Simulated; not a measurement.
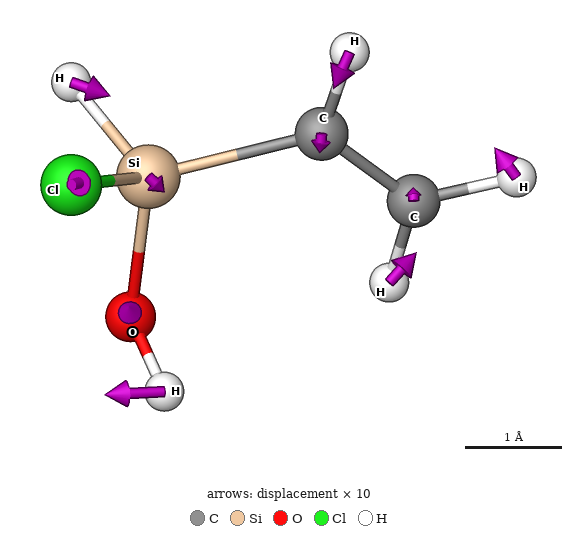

A relaxation of C$_{2}$H$_{5}$ClOSi. The starting structure is drawn; purple arrows show the displacements, 10 times their true length. The two geometries are superimposed by the best rigid fit.

Style: ball-and-stick. Shown at a tilt.

The start comes from PBE-D4/def2-SVP.

These are results of RKS PBE0-D4/def2-TZVP, not measurements. (force threshold 0.005 eV/Å; at most 150 steps)

Which element moves most?

Answer. Hydrogen: up to 0.065 Å, against 0.041 Å for chlorine.

Describe the change and its energy.

Answer. The largest move after the best rigid fit is that of an H atom, 0.065 Å. Largest moves by element: H 0.065 Å, Cl 0.041 Å, O 0.032 Å, Si 0.025 Å, C 0.021 Å. Among the contacts that change: O–Si 1.674 → 1.635 Å, Cl–Si 2.092 → 2.063 Å, C–Si 1.868 → 1.848 Å, H–Si 1.494 → 1.476 Å. Among the angles between lasting bonds that change: Si–O–H 115.5° → 117.9°. Over 7 accepted moves (8 points after the start) the energy falls by 0.071 eV. Largest force component: 0.98 eV/Å at the start, 0.002 eV/Å at the end. The line search rejected the trial step at point 4 of the run, counted from 0. The run took roughly 90 core-seconds on a shared host.
